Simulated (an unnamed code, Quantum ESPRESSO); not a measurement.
# 2H-WTe2, 2 layers, AA' stacking: the dipole at a withheld member of a series

How the rows were computed: Quantum ESPRESSO 7.5, PBE, GBRV ultrasoft. Cell and atoms are relaxed without a field with a D3(BJ) correction and then held. Sawtooth field with dipole correction, 17 Å of vacuum in the starting cell, Fermi-Dirac smearing of 0.002 Ry; bands along a path at each field. The series steps the field along the normal.

```
field along the normal  dipole (e Å)
                 0 V/Å        −0.000
              0.05 V/Å         0.038
               0.1 V/Å         0.075
               0.2 V/Å         0.150
               0.4 V/Å         0.301
```

To predict: What is the dipole at 0.3 V/Å?

By hand: The rows at 0.2 V/Å and 0.4 V/Å give a slope of (0.301 − (0.150))/(0.4 − (0.2)) = 0.755, so a straight line gives 0.225 e Å. A parabola through these and the row at 0.1 V/Å gives 0.225 e Å.

**The withheld run.** 0.226 e Å. The line misses by −0.001 and the parabola by −0.001 e Å. Both misses are under 5 % of the step from the nearer row.

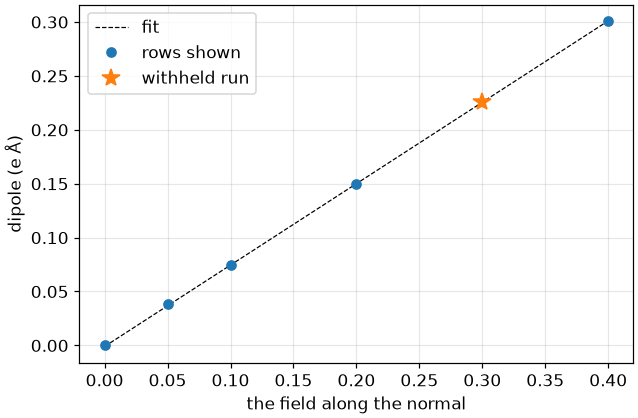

The rows shown, the fit and the withheld run.

**Limits.** Ions are held; semilocal gaps are too small; in strong fields empty levels can belong to the vacuum; one stacking. Members without a usable value, or on the other side of zero field or charge, are not listed.

Wall times in the study that this comes from, which may hold more runs than are used here (PBE, Te2W, 6 atoms), all on 4 MPI ranks of Arm Neoverse V1, shared host:

| program | run | k-mesh | cutoff | runs | wall time |
| --- | --- | --- | --- | --- | --- |
| Quantum ESPRESSO's pw.x | SCF | 12×12×1 | 40 Ry | 11 | 3.2 to 6.4 min each |
| Quantum ESPRESSO's pp.x | post-processing | – | – | 11 | 1.2 s each |
| Quantum ESPRESSO's pw.x | bands at fixed density | – | 40 Ry | 11 | 54 to 58 s each |

Each time is that of one step. Some steps read the files of earlier runs, which need not all be listed here.

[Logs are printed without paths, hosts, clocks, repeated set-up lines and the standing remarks that a program may print on its own settings, such as how far it seeks lower states.]
